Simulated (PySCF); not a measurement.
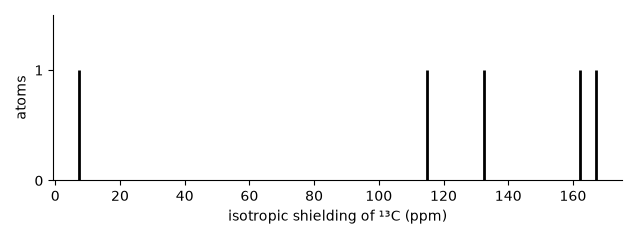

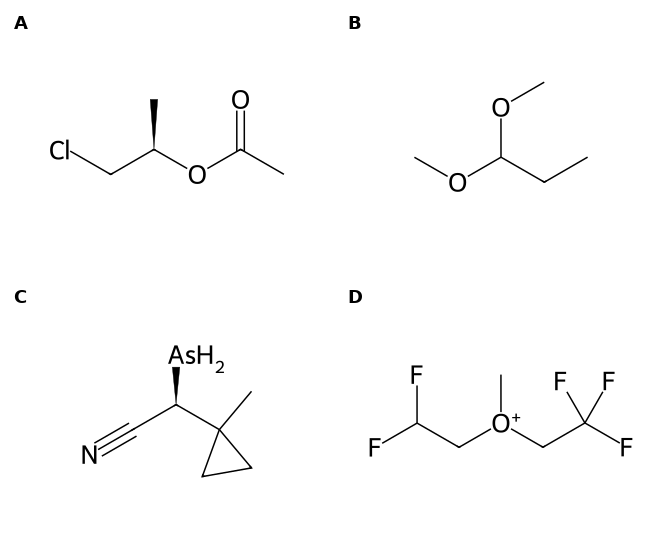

The sticks are computed shieldings of one of the molecules, for one fixed geometry (PBE0-D3(BJ)/def2-SVP) without averaging over rotations. Low shielding means a high chemical shift. Method: GIAO PBE0/pcSseg-1 NMR shielding, non-relativistic, IEF-PCM chloroform (PySCF 2.14.0).

**Match the spectrum to a structure.**

A, `CC(=O)O[C@H](C)CCl`. Its 5 C atoms give lines at 7.3, 115.0, 132.5, 162.0, 167.1 ppm.

Timing: 4 timed runs behind this (PBE0/pcSseg-1 NMR shielding; inputs of 17 to 19 atoms) needed 28 to 44 s of wall time each, on one thread (processor not recorded).
